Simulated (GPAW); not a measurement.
## How the k mesh moves the magnetism of 1 ML V on Au(111), fcc site, 1 substrate layers

Wanted: the cheapest choice of the k mesh that holds the magnetic results of 1 ML V on Au(111), fcc site, 1 substrate layers.

Main program and level: GPAW 26.7.0; revPBE; plane waves with GPAW's PAW setups, scalar-relativistic.

## Step 1: The starting structure

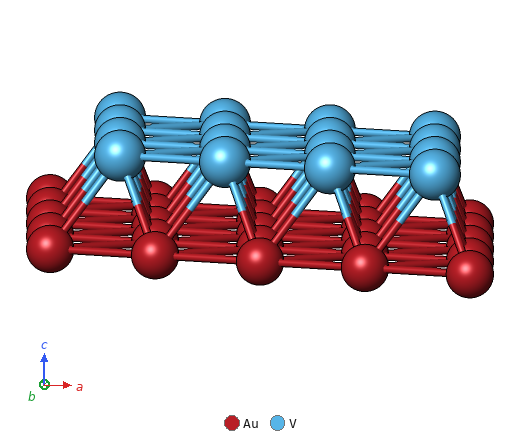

Start, viewed nearly edge on; gold red, vanadium blue. 4×4×1 cells are drawn. Some periodic images of atoms are drawn too.

The cell holds 2 atoms: 1 Au and 1 V. Its edges and angles: a = 2.878 Å, b = 2.878 Å, c = 16.228 Å, α = 90.0°, β = 90.0°, γ = 120.0°. pseudomorphic film on the substrate's lattice, hard-sphere layer spacings, unrelaxed, 14 A of vacuum. Vacuum lies along c.

## Step 2: Rung 1 (mesh 4×4×1), start ferro +

The ladder starts at a coarse mesh; cost grows with the number of points.

order1.py

```python
import json
import numpy as np
from ase import Atoms
from ase.parallel import paropen, parprint
from gpaw import GPAW

atoms = Atoms(['Au', 'V'],
    cell=[[2.877925, 0.0, 0.0],
         [-1.438962, 2.492356, 0.0],
         [0.0, 0.0, 16.227513]],
    scaled_positions=[[0.0, 0.0, 0.431366],
         [0.666667, 0.333333, 0.568634]],
    pbc=True,
    magmoms=[0.0, 1.5])
atoms.calc = GPAW(mode={'name': 'pw', 'ecut': 550},
    xc='revPBE',
    kpts={'size': (4, 4, 1), 'gamma': True},
    occupations={'name': 'fermi-dirac', 'width': 0.05},
    convergence={'density': 1e-05, 'energy': 1e-05},
    maxiter=200,
    symmetry={'tolerance': 1e-4},
    txt='order1.txt')
e = atoms.get_potential_energy(force_consistent=True)
res = {'free_energy': e, 'energy_sigma0': atoms.get_potential_energy(), 'fermi_energy': atoms.calc.get_fermi_level()}
res['moments'] = atoms.get_magnetic_moments().tolist()
res['total'] = atoms.get_magnetic_moment()
parprint('site moments (muB):', np.round(res['moments'], 3))
parprint(f"total moment: {res['total']:.3f} muB")
parprint(f'free energy: {e:.6f} eV')
atoms.calc.write('order1.gpw')
with paropen('results.json', 'w') as f:
    json.dump(res, f)
```

Started as:

```
> OMP_NUM_THREADS=1 mpirun -n 2 gpaw python order1.py > order1.log
```

Numbers of over 12 decimals in the logs are rounded to 6 here.

The program printed:

```text
site moments (muB): [-0.01   1.583]
total moment: 2.039 muB
free energy: -8.988484 eV

--- order1.txt ---
Input parameters:
  mode=PW(ecut=550),
  convergence={'density': 1e-05, 'energy': 1e-05},
  kpts=MonkhorstPack(size=(4, 4, 1), gamma=True),
  maxiter=200,
  occupations=Occupations(name='fermi-dirac', width=0.05),
  symmetry=Symmetry(tolerance=0.0001),
  xc=XC(name='revPBE')

Diagonalizing LCAO Hamiltonian
Converting LCAO to pw mode

           V

       Au

Atoms  # Å, Bohr magnetons
|   | symbol |        x |        y |        z |    initial magnetic moments |
|---|--------|----------|----------|----------|-----------------------------|
| 0 |     Au | 0.000000 | 0.000000 | 6.999997 | ( 0.0000,  0.0000,  0.0000) |
| 1 |      V | 1.438964 | 0.830785 | 9.227516 | ( 0.0000,  0.0000,  1.5000) |

Unit cell  # Å
| periodic |         x |        y |         z |   lengths |     angles |
|----------|-----------|----------|-----------|-----------|------------|
|      yes |  2.877925 | 0.000000 |  0.000000 |  2.877925 |  90.000000 |
|      yes | -1.438962 | 2.492356 |  0.000000 |  2.877925 |  90.000000 |
|      yes |  0.000000 | 0.000000 | 16.227513 | 16.227513 | 119.999993 |

Number of symmetries: 6

BZ-sampling:
  Number of BZ points: 16
  Number of IBZ points: 4

  Monkhorst-Pack size: [4, 4, 1]
  Monkhorst-Pack shift: [0.125, 0.125, 0.0]

Plane wave coefficients: 3471
Cutoff: 550.0 eV

Spin-components: 2 (collinear spins)
Bands:           20
Projectors:      12
Spin-degeneracy: 1
Datatype:        complex128

Parallelization:
  kpt:    2
  domain: 1
  band:   1

Density:
  Valence electrons: 24.0
  Components: 2
  Grid points: [16 16 90]
  Charge: 0.0  # |e|

Potential:
  Grid points: [16 16 90]

[... setups left out ...]
Reference energy: -542432.815207  # eV

eigensolver:
  PPCG
  Converge bands: occupied
  niter=2

density mixing:
  MSR1-Mixer
  Pratt-step length: 0.05
  Maximum mixing coefficient: 0.75
  Old densities: 10
  SVD Regularization: 0.005
  Good broyden scale: 1.0
  Trust region scale: 1.0
  Backstep threshold: 4.0
  History deletion threshold: 6.0
  Fourier metric: weight=20.0, sigma=0.015

occupation numbers:
  Fermi-Dirac:
    width: 0.0500  # eV

poisson solver:
  ecut: 4400.0  # eV

xc functional:
  name: revPBE with 2 nearest neighbor stencil

convergence criteria:
- Maximum integral of absolute [dens]ity change: 1e-05 electrons / valence electron
- Maximum [total energy] change in last 3 cyles: 1e-05 eV / valence electron
- Maximum integral of absolute [eigenst]ate change: 4e-08 eV^2 / valence electron
maximum number of iterations: 200

SCF iterations
|iter     |      energy | eigst |  dens |  magmom |
|---------|-------------|-------|-------|---------|
|iter:   1|       0s |  -12.831160 | +0.35 |       |  +1.5023|
|iter:   2|       1s |   -9.788245 | -0.58 | -0.68 |  +1.5022|
|iter:   3|       2s |   -9.382884 | -1.88 | -0.99 |  +1.4953|
|iter:   4|       2s |   -9.148587 | -1.68 | -1.07 |  +1.4517|
|iter:   5|       3s |   -8.954110 | -1.76 | -1.21 |  +1.3836|
|iter:   6|       4s |   -8.907384 | -2.15 | -1.45 |  +1.3260|
|iter:   7|       5s |   -8.911273 | -2.94 | -1.79 |  +1.3336|
|iter:   8|       6s |   -8.919947 | -3.16 | -1.94 |  +1.3545|
|iter:   9|       7s |   -8.931093 | -3.05 | -2.10 |  +1.3948|
|iter:  10|       7s |   -8.943497 | -2.96 | -2.14 |  +1.4675|
|iter:  11|       8s |   -8.953855 | -2.95 | -2.12 |  +1.5722|
|iter:  12|       9s |   -8.963664 | -2.47 | -2.08 |  +1.8233|
|iter:  13|      10s |   -8.965496 | -3.10 | -2.23 |  +1.7522|
[...]
|iter:  17|      14s |   -8.973054 | -3.21 | -2.22 |  +1.8822|
|iter:  18|      14s |   -8.971606 | -4.09 | -2.29 |  +1.8487|
|iter:  19|      15s |   -8.974478 | -3.06 | -2.28 |  +1.8975|
|iter:  20|      16s |   -8.977697 | -3.18 | -2.15 |  +2.0118|
|iter:  21|      17s |   -8.976392 | -3.51 | -2.56 |  +2.0967|
|iter:  22|      18s |   -8.978067 | -3.45 | -2.49 |  +2.0154|
|iter:  23|      19s |   -8.977658 | -4.28 | -3.05 |  +2.0499|
|iter:  24|      20s |   -8.977794 | -4.92 | -3.13 |  +2.0381|
|iter:  25|      20s |   -8.977738c| -5.59 | -3.83 |  +2.0360|
|iter:  26|      21s |   -8.977718c| -6.41 | -3.93 |  +2.0375|
|iter:  27|      22s |   -8.977698c| -6.92 | -4.22 |  +2.0393|
|iter:  28|      23s |   -8.977697c| -7.52c| -4.67 |  +2.0390|
|iter:  29|      24s |   -8.977693c| -7.81c| -4.97 |  +2.0392|
|iter:  30|      24s |   -8.977690c| -7.98c| -5.32c|  +2.0393|

Converged in 30 steps
Energy contributions relative to reference atoms: (reference = -542432.815207)

Energy contributions:
  Kinetic:         -11.791645
  Coulomb:           9.625140
  Zero:              0.258737
  External:          0.000000
  Xc:               -7.059129
  Entropy:          -0.021588
  Spinorbit:         0.000000
  ----------------------------
  Free energy:      -8.988484
  Extrapolated:     -8.977690

dipole moment: (-2.509629, -9.958243, -0.006471)  # |e|*Ang

Total magnetic moment: (0.000000, 0.000000, 2.039282)

Local magnetic moments
|        x |        y |         z |
|----------|----------|-----------|
| 0.000000 | 0.000000 | -0.009541 |  # Au   0
| 0.000000 | 0.000000 |  1.582714 |  # V    1

Fermi level: -0.254
Eigenvalues  # (at kpt = [0.000, 0.000, 0.000])
| band index |      eig [eV] | occ [0-1] |      eig [eV] | occ [0-1] |
|------------|---------------|-----------|---------------|-----------|
|          0 |       -65.405 |     1.000 |       -63.787 |     1.000 |
|        ... |               |           |               |           |
|          5 |        -6.023 |     1.000 |        -5.689 |     1.000 |
|          6 |        -4.707 |     1.000 |        -4.709 |     1.000 |
|          7 |        -4.707 |     1.000 |        -4.709 |     1.000 |
|          8 |        -3.431 |     1.000 |        -3.361 |     1.000 |
|          9 |        -3.382 |     1.000 |        -3.361 |     1.000 |
|         10 |        -3.382 |     1.000 |        -2.763 |     1.000 |
|         11 |        -1.488 |     1.000 |         0.122 |     0.001 |
|         12 |        -0.600 |     0.999 |         0.457 |     0.000 |
|         13 |        -0.600 |     0.999 |         0.842 |     0.000 |
|         14 |        -0.228 |     0.371 |         0.842 |     0.000 |
|         15 |         0.639 |     0.000 |         2.016 |     0.000 |
|         16 |         0.639 |     0.000 |         2.017 |     0.000 |
|         17 |         3.552 |     0.000 |         3.741 |     0.000 |
|         18 |         3.721 |     0.000 |         4.038 |     0.000 |
|         19 |         5.594 |     0.000 |         5.775 |     0.000 |

No gap
No difference between direct/indirect transitions
```

The job ended after 29 s (2 MPI ranks of Arm Neoverse N1, shared host; peak memory 0.44 GiB).

Spin moment in the augmentation sphere by atom:

```csv
atom,spin moment in the augmentation sphere (μB)
Au1,-0.01
V2,1.58
```

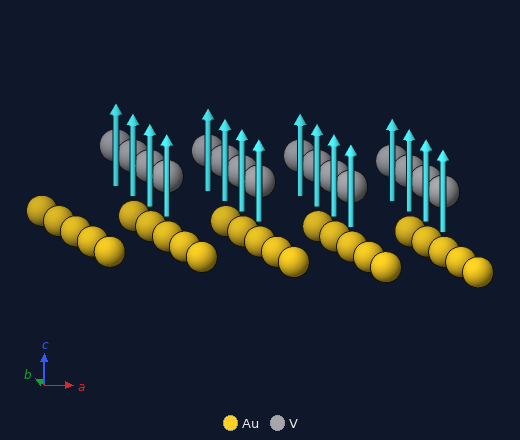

Spin moment in the augmentation sphere as arrows, the longest 1.58 μB. Up and down stand for the sign. Arrows give size and sign along the axis of quantisation, drawn up and down the page. 4×4×1 cells are drawn. Some periodic images of atoms are drawn too.

This step gave:

- magnetization: 2.039 μB
- final state: ferromagnetic

After 30 cycles the largest moment stands at 1.58 μB.

## Step 3: Rung 1 (mesh 4×2×1), start antiferro q=(0,1/2,0) +-

The second start gives the energy difference between the two end states, the quantity that is followed up the ladder. Its q is in fractions of the reciprocal vectors of the first run's cell.

order2.py

```python
import json
import numpy as np
from ase import Atoms
from ase.parallel import paropen, parprint
from gpaw import GPAW

atoms = Atoms(['Au', 'Au', 'V', 'V'],
    cell=[[2.877925, 0.0, 0.0],
         [-2.877924, 4.984712, 0.0],
         [0.0, 0.0, 16.227513]],
    scaled_positions=[[0.0, 0.0, 0.431366],
         [0.0, 0.5, 0.431366],
         [0.666667, 0.1666665, 0.568634],
         [0.666667, 0.6666665, 0.568634]],
    pbc=True,
    magmoms=[0.0, 0.0, 1.5, -1.5])
atoms.calc = GPAW(mode={'name': 'pw', 'ecut': 550},
    xc='revPBE',
    kpts={'size': (4, 2, 1), 'gamma': True},
    occupations={'name': 'fermi-dirac', 'width': 0.05},
    convergence={'density': 1e-05, 'energy': 1e-05},
    maxiter=200,
    symmetry={'tolerance': 1e-4},
    txt='order2.txt')
e = atoms.get_potential_energy(force_consistent=True)
res = {'free_energy': e, 'energy_sigma0': atoms.get_potential_energy(), 'fermi_energy': atoms.calc.get_fermi_level()}
res['moments'] = atoms.get_magnetic_moments().tolist()
res['total'] = atoms.get_magnetic_moment()
parprint('site moments (muB):', np.round(res['moments'], 3))
parprint(f"total moment: {res['total']:.3f} muB")
parprint(f'free energy: {e:.6f} eV')
atoms.calc.write('order2.gpw')
with paropen('results.json', 'w') as f:
    json.dump(res, f)
```

Started as:

```
> OMP_NUM_THREADS=1 mpirun -n 2 gpaw python order2.py > order2.log
```

The program printed:

```text
site moments (muB): [ 0.013 -0.013  2.147 -2.147]
total moment: -0.000 muB
free energy: -18.334811 eV

--- order2.txt ---
Input parameters:
  mode=PW(ecut=550),
  convergence={'density': 1e-05, 'energy': 1e-05},
  kpts=MonkhorstPack(size=(4, 2, 1), gamma=True),
  maxiter=200,
  occupations=Occupations(name='fermi-dirac', width=0.05),
  symmetry=Symmetry(tolerance=0.0001),
  xc=XC(name='revPBE')

Diagonalizing LCAO Hamiltonian
Converting LCAO to pw mode

            V
               V

        Au
           Au

Atoms  # Å, Bohr magnetons
|   | symbol |         x |        y |        z |    initial magnetic moments |
|---|--------|-----------|----------|----------|-----------------------------|
| 0 |     Au |  0.000000 | 0.000000 | 6.999997 | ( 0.0000,  0.0000,  0.0000) |
| 1 |     Au | -1.438962 | 2.492356 | 6.999997 | ( 0.0000,  0.0000,  0.0000) |
| 2 |      V |  1.438964 | 0.830785 | 9.227516 | ( 0.0000,  0.0000,  1.5000) |
| 3 |      V |  0.000002 | 3.323141 | 9.227516 | ( 0.0000,  0.0000, -1.5000) |

Number of symmetries: 1

BZ-sampling:
  Number of BZ points: 8
  Number of IBZ points: 6

  Monkhorst-Pack size: [4, 2, 1]
  Monkhorst-Pack shift: [0.125, 0.25, 0.0]

Plane wave coefficients: 6832
Cutoff: 550.0 eV

Spin-components: 2 (collinear spins)
Bands:           33
Projectors:      24
Spin-degeneracy: 1
Datatype:        complex128

Parallelization:
  kpt:    2
  domain: 1
  band:   1

Density:
  Valence electrons: 48.0
  Components: 2
  Grid points: [16 32 90]
  Charge: 0.0  # |e|

Potential:
  Grid points: [16 32 90]

[... setups left out ...]
Reference energy: -1084865.630413  # eV

convergence criteria:
[...]
|iter:  22|      75s |  -18.313222c| -7.66c| -5.26c|  -0.0000|

Converged in 22 steps
Energy contributions relative to reference atoms: (reference = -1084865.630413)

Energy contributions:
  Kinetic:         -20.046080
  Coulomb:          17.143627
  Zero:              0.504907
  External:          0.000000
  Xc:              -15.894086
  Entropy:          -0.043179
  Spinorbit:         0.000000
  ----------------------------
  Free energy:     -18.334811
  Extrapolated:    -18.313222

dipole moment: (-5.149769, -19.874287, -0.016252)  # |e|*Ang

Total magnetic moment: (0.000000, 0.000000, -0.000005)

Local magnetic moments
|        x |        y |         z |
|----------|----------|-----------|
| 0.000000 | 0.000000 |  0.012769 |  # Au   0
| 0.000000 | 0.000000 | -0.012770 |  # Au   1
| 0.000000 | 0.000000 |  2.147458 |  # V    2
| 0.000000 | 0.000000 | -2.147460 |  # V    3

Fermi level: -0.310
Eigenvalues  # (at kpt = [0.000, 0.000, 0.000])
| band index |      eig [eV] | occ [0-1] |      eig [eV] | occ [0-1] |
|------------|---------------|-----------|---------------|-----------|
|          0 |       -65.381 |     1.000 |       -65.381 |     1.000 |
|        ... |               |           |               |           |
|         15 |        -4.011 |     1.000 |        -4.011 |     1.000 |
|         16 |        -3.547 |     1.000 |        -3.547 |     1.000 |
|         17 |        -3.526 |     1.000 |        -3.526 |     1.000 |
|         18 |        -3.211 |     1.000 |        -3.211 |     1.000 |
[...]
|         28 |         1.049 |     0.000 |         1.049 |     0.000 |
|         29 |         1.902 |     0.000 |         1.902 |     0.000 |
|         30 |         2.336 |     0.000 |         2.336 |     0.000 |
|        ... |               |           |               |           |
|         32 |         2.743 |     0.000 |         2.743 |     0.000 |

No gap
No difference between direct/indirect transitions
```

Run time: 85 s. Hardware: 2 MPI ranks; peak memory 0.63 GiB.

Spin moment in the augmentation sphere by atom:

```csv
atom,spin moment in the augmentation sphere (μB)
Au1,0.01
Au2,-0.01
V3,2.15
V4,-2.15
```

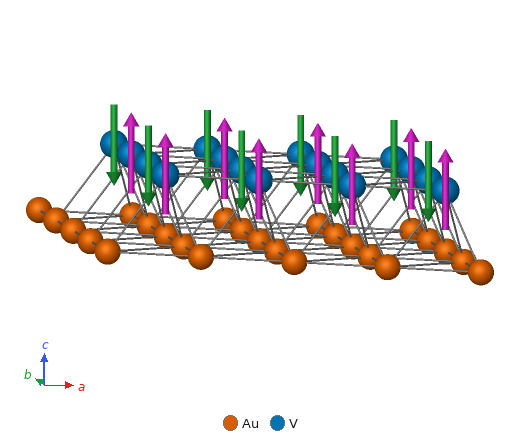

Spin moment in the augmentation sphere as arrows, the longest 2.15 μB. Up and down stand for the sign. Arrows give size and sign along the axis of quantisation, drawn up and down the page. The two directions have two colours. 4×2×1 cells are drawn. Some periodic images of atoms are drawn too.

Read from the output:

```yaml
magnetization: 0 μB
final_state: antiferromagnetic
```

This start lies -178.9 meV a seeded atom from the first; its largest moment is 2.15 μB.

## Step 4: Rung 2 (mesh 6×6×1), start ferro +

order1.py is the script of step 2 with these lines changed:

```diff
@@ -16,3 +16,3 @@
     xc='revPBE',
-    kpts={'size': (4, 4, 1), 'gamma': True},
+    kpts={'size': (6, 6, 1), 'gamma': True},
     occupations={'name': 'fermi-dirac', 'width': 0.05},
```

Started as:

```
> OMP_NUM_THREADS=1 mpirun -n 2 gpaw python order1.py > order1.log
```

The program printed:

```text
site moments (muB): [0.032 1.657]
total moment: 2.215 muB
free energy: -9.122868 eV

--- order1.txt ---
Input parameters:
  mode=PW(ecut=550),
  convergence={'density': 1e-05, 'energy': 1e-05},
  kpts=MonkhorstPack(size=(6, 6, 1), gamma=True),
  maxiter=200,
  occupations=Occupations(name='fermi-dirac', width=0.05),
  symmetry=Symmetry(tolerance=0.0001),
  xc=XC(name='revPBE')

Diagonalizing LCAO Hamiltonian
[...]
|          7 |        -4.760 |     1.000 |        -4.732 |     1.000 |
|          8 |        -3.502 |     1.000 |        -3.397 |     1.000 |
[...]
|         16 |         0.558 |     0.000 |         1.938 |     0.000 |
|         17 |         3.563 |     0.000 |         3.766 |     0.000 |
|         18 |         3.732 |     0.000 |         4.039 |     0.000 |
|         19 |         5.607 |     0.000 |         5.784 |     0.000 |

No gap
No difference between direct/indirect transitions

[key lines of the parts left out:]
Free energy:      -9.122868
Converged in 19 steps
dipole moment: (-2.541859, -9.953011, -0.001156)  # |e|*Ang
Fermi level: -0.317
```

The job ended after 27 s (2 MPI ranks; peak memory 0.44 GiB; 55 s of CPU time).

Numbers from this step:

| Item | Value |
| --- | --- |
| magnetization | 2.215 μB |
| final state | ferromagnetic |
| largest moment | 1.657 μB |

The largest moment moves by +0.07 μB from rung 1, at 0.93 times its CPU time.

## Step 5: Rung 2 (mesh 6×3×1), start antiferro q=(0,1/2,0) +-

order2.py is the script of step 3 with these lines changed:

```diff
@@ -18,3 +18,3 @@
     xc='revPBE',
-    kpts={'size': (4, 2, 1), 'gamma': True},
+    kpts={'size': (6, 3, 1), 'gamma': True},
     occupations={'name': 'fermi-dirac', 'width': 0.05},
```

Started as:

```
> OMP_NUM_THREADS=1 mpirun -n 2 gpaw python order2.py > order2.log
```

The program printed:

```text
site moments (muB): [ 0.022 -0.022  2.192 -2.192]
total moment: 0.000 muB
free energy: -18.500141 eV

--- order2.txt ---
Input parameters:
  mode=PW(ecut=550),
  convergence={'density': 1e-05, 'energy': 1e-05},
  kpts=MonkhorstPack(size=(6, 3, 1), gamma=True),
  maxiter=200,
  occupations=Occupations(name='fermi-dirac', width=0.05),
  symmetry=Symmetry(tolerance=0.0001),
  xc=XC(name='revPBE')

[...]
|         18 |        -3.272 |     1.000 |        -3.272 |     1.000 |
[...]
|         28 |         1.034 |     0.000 |         1.034 |     0.000 |
|         29 |         1.853 |     0.000 |         1.853 |     0.000 |
|         30 |         2.350 |     0.000 |         2.350 |     0.000 |
|        ... |               |           |               |           |
|         32 |         2.782 |     0.000 |         2.782 |     0.000 |

No gap
No difference between direct/indirect transitions

[key lines of the parts left out:]
Free energy:     -18.500141
Converged in 19 steps
dipole moment: (-5.183960, -19.878061, -0.039666)  # |e|*Ang
Fermi level: -0.454
```

It took 2 min on 2 MPI ranks; peak memory 0.66 GiB.

Read from the output:

| Item | Value |
| --- | --- |
| magnetization | 0 μB |
| final state | antiferromagnetic |
| largest moment | 2.192 μB |

This start lies -127.2 meV a seeded atom from the first, a change of +51.7 meV since rung 1; its largest moment is 2.19 μB.

## Step 6: Rung 3 (mesh 8×8×1), start ferro +

order1.py is the script of step 4 with these lines changed:

```diff
@@ -16,3 +16,3 @@
     xc='revPBE',
-    kpts={'size': (6, 6, 1), 'gamma': True},
+    kpts={'size': (8, 8, 1), 'gamma': True},
     occupations={'name': 'fermi-dirac', 'width': 0.05},
```

Started as:

```
> OMP_NUM_THREADS=1 mpirun -n 2 gpaw python order1.py > order1.log
```

The program printed:

```text
site moments (muB): [0.03  1.759]
total moment: 2.354 muB
free energy: -9.128024 eV

--- order1.txt ---
Input parameters:
  mode=PW(ecut=550),
  convergence={'density': 1e-05, 'energy': 1e-05},
  kpts=MonkhorstPack(size=(8, 8, 1), gamma=True),
  maxiter=200,
  occupations=Occupations(name='fermi-dirac', width=0.05),
  symmetry=Symmetry(tolerance=0.0001),
  xc=XC(name='revPBE')

Diagonalizing LCAO Hamiltonian
[...]
|          7 |        -4.729 |     1.000 |        -4.704 |     1.000 |
|          8 |        -3.508 |     1.000 |        -3.365 |     1.000 |
[...]
|         16 |         0.462 |     0.000 |         2.066 |     0.000 |
|         17 |         3.529 |     0.000 |         3.776 |     0.000 |
|         18 |         3.741 |     0.000 |         4.038 |     0.000 |
|         19 |         5.597 |     0.000 |         5.791 |     0.000 |

No gap
No difference between direct/indirect transitions

[key lines of the parts left out:]
Free energy:      -9.128024
Converged in 23 steps
dipole moment: (-2.546816, -9.956050, 0.009310)  # |e|*Ang
Fermi level: -0.303
```

Elapsed: 42 s, on 2 MPI ranks; peak memory 0.45 GiB.

This step gave:

```yaml
magnetization: 2.354 μB
final_state: ferromagnetic
largest_moment: 1.759 μB
```

The largest moment moves by +0.10 μB from rung 2, at 1.5 times its CPU time.

(Continued in part 2 of 2.)

[Logs and program files are shortened in this print: banners, set-up blocks, solver, clock and traceback lines can be left out without a mark of their own.]

[Logs are printed without paths, hosts, clocks, repeated set-up lines and the standing remarks that a program may print on its own settings, such as how far it seeks lower states.]

[Hosts, paths, dates, database ids (printed as entryN), source tags and the programs' standing remarks are cut or masked in the printed files.]

[Where a cell is said to come from a database of computed structures, the database is the Materials Project.]
